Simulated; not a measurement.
## Single-point calculation, with input and output: Rh

- system: Rh (Fm-3m, 1 atom in the cell)
- method: DFT, PBEsol, plane waves, PAW

The structure was made by a generator, so it may or may not be a known phase.

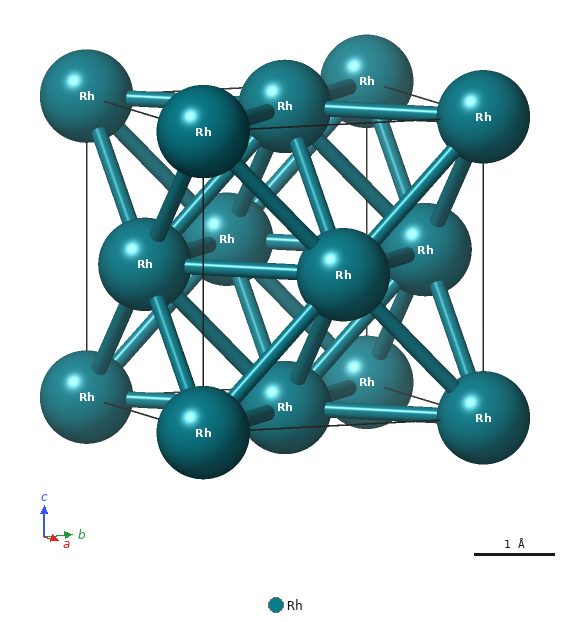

The structure as given in the input (ball-and-stick view of the cell 4 times as large as that of the calculation, set on its symmetry axes, seen slightly off an axis).

Input file:
```yaml
crystal:
  lattice:
    - [0.0, 1.9147658271, 1.9147658271]
    - [1.9147658271, 0.0, 1.9147658271]
    - [1.9147658271, 1.9147658271, 0.0]
  atoms:
    - { symbol: Rh, position: [0.0, 0.0, 0.0] }
basis:
  ecutwfc: 420
kpoints:
  mp_grid: { grid: [24, 24, 24] }
hamiltonian:
  xc: pbesol
scf:
  occupations: { method: fermi_dirac, width: 0.3 }
  n_extra_bands: 0
  max_iter: 75
output:
  forces: true
  eigenvalues: true
  stress: true
```

Run on 1 thread of Arm Neoverse V2, 24 GiB of memory available, shared host.

Run as:
```bash
dft run input.yaml --threads 1 --pin off --max-ram 2560MiB --backend cpu --events-out ev --progress --plain --runs-dir out
```

Output:
```
Error: inconsistent input (scf.n_extra_bands, scf.occupations.method): n_bands = 9 leaves no empty band above the 9 bands per channel that the deck's 17 electrons occupy, and the occupations search for the Fermi level (a smearing at a finite width, or tetrahedra): a level found among occupied bands alone can fill a metal as an insulator; raise scf.n_extra_bands until at least 10 bands are solved (omitted, it auto-derives to 13) (see scf.n_extra_bands in the input reference)
```

What the run reported:

- outcome: refused by the program
- space group (tolerance 0.01 Å): Fm-3m (225)

Diagnosis:

The input was spoiled on purpose: too few bands (`scf.n_extra_bands` and `scf.occupations`). Smearing needs empty bands above the Fermi level. The program refused the input: “inconsistent input (scf.n_extra_bands, scf.occupations.method): n_bands = 9 leaves no empty band above the 9 bands per channel that the deck's 17 electrons occupy, and the occupations search for the Fermi level (a smearing at a finite width, or tetrahedra): a level found among occupied bands alone can fill a metal as an insulator …”

Run time: the run behind this lasted 0.11 s of wall time on one thread of Arm Neoverse V2. The machine was shared with other jobs. The program was a development build.
